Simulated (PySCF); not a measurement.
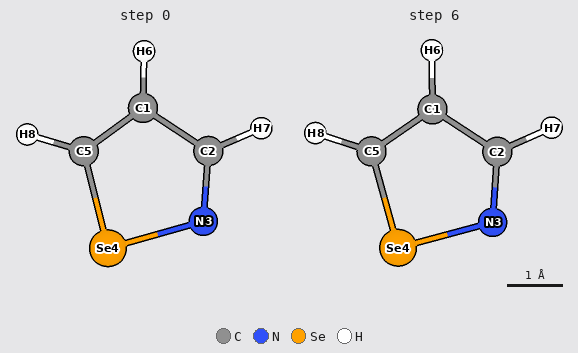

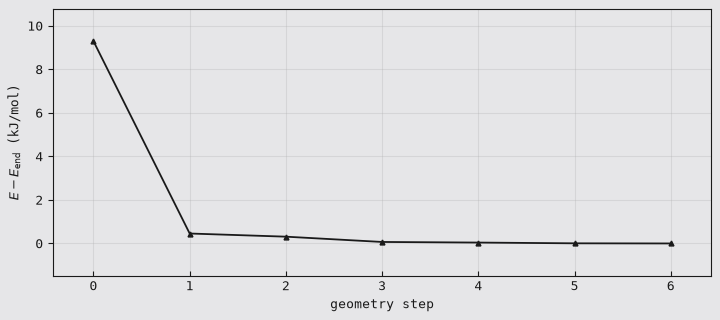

First and last geometry of a relaxation of C₃H₃NSe, with the history of the run. Style: ball-and-stick. Shown face on.

The start comes from GFN2-xTB. Its atoms were then displaced at random by about 0.01 Å.

Method: PBE0-D3(BJ)/def2-SVP geometry optimisation, gas phase (PySCF). 

### Read the history and describe the run.

It converged. The largest move after the best rigid fit is that of H8, 0.031 Å. Largest moves by element: H 0.031 Å, C 0.029 Å, Se 0.024 Å, N 0.020 Å. Some distances before and after: C1–H6 1.047 → 1.091 Å, C2–H7 1.064 → 1.097 Å, N3–Se4 1.829 → 1.807 Å, C1–C2 1.446 → 1.431 Å. Among the angles between lasting bonds that change: C5–C1–H6 127.3° → 124.0°, C1–C5–Se4 112.1° → 109.1°, Se4–C5–H8 120.6° → 123.5°. After 6 geometry steps the energy has fallen by 9.30 kJ/mol.

The PBE0-D3(BJ)/def2-SVP geometry optimisation behind this (8 atoms in its input) took 41 s (wall time) on one thread of Arm Neoverse N1, with a peak memory of 0.42 GiB. The host was shared with other jobs.
